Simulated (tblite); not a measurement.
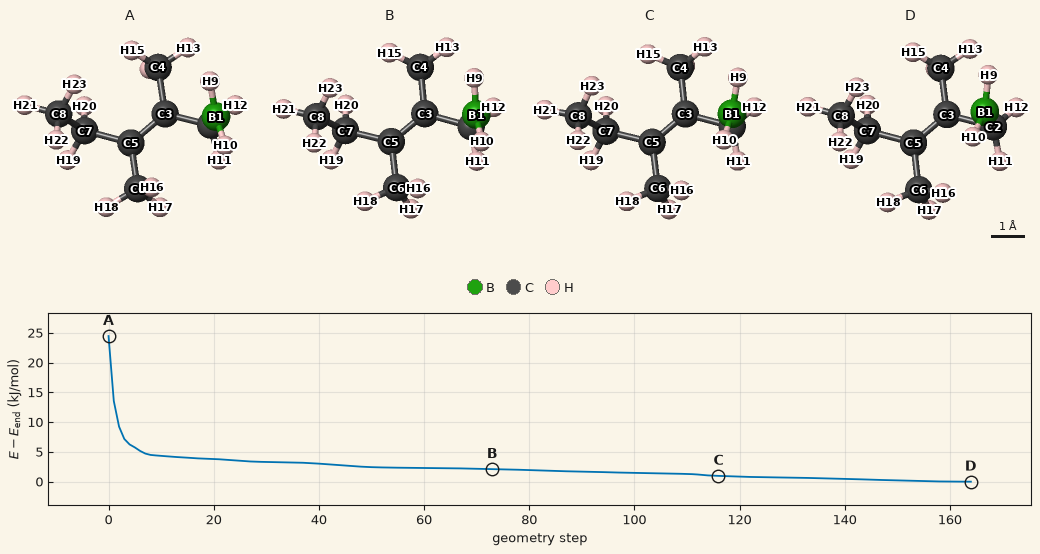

Frames of a relaxation of C7H15B, marked on the history of the run. A ball-and-stick model, seen at a tilt.

The calculation used GFN2-xTB geometry optimisation, gas phase in tblite 0.8.0. 

Describe the path.

The atom that moves furthest after the best rigid fit is an H atom (1.02 Å). Largest moves by element: H 1.02 Å, B 0.40 Å, C 0.12 Å. Among the contacts that change: B–C 2.554 → 2.177 Å, C–H 1.124 → 1.085 Å, B–C 1.600 → 1.564 Å, C–C 1.375 → 1.342 Å. Bond angles that change, for instance: B–C–C 110.8° → 90.0°, B–C–H 107.6° → 117.3°, B–C–H 109.1° → 117.8°. Among other motions, groups turn about B–C by about 25°, C–C by about 20°. Over 164 geometry steps the energy falls by 24.5 kJ/mol. From step 0 to 73: an H atom moves most (0.41 Å), energy −22.4 kJ/mol. From step 73 to 116: an H atom moves most (0.54 Å), energy −1.13 kJ/mol. From step 116 to 164: an H atom moves most (0.35 Å), energy −0.97 kJ/mol.

| step | E − E(0), kJ/mol |
| --- | --- |
| 0 | 0.00 |
| 1 | -10.91 |
| 2 | -15.21 |
| 3 | -17.29 |
| 4 | -18.21 |
| 5 | -18.71 |
| 6 | -19.30 |
| 7 | -19.75 |
| 8 | -19.97 |
| 9 | -20.06 |
| 10 | -20.12 |
| 18 | -20.59 |
| 26 | -21.02 |
| 34 | -21.21 |
| 42 | -21.57 |
| 51 | -22.04 |
| 59 | -22.14 |
| 67 | -22.24 |
| 75 | -22.41 |
| 83 | -22.62 |
| 91 | -22.78 |
| 99 | -22.98 |
| 107 | -23.11 |
| 115 | -23.46 |
| 123 | -23.69 |
| 132 | -23.81 |
| 140 | -23.99 |
| 148 | -24.20 |
| 156 | -24.39 |
| 164 | -24.46 |

The GFN2-xTB geometry optimisation behind this (23 atoms in its input) needed 1.6 s of wall time on one thread of Intel Xeon at 2.7 GHz, with a peak memory of 0.18 GiB. The host was shared, so the time is rough.
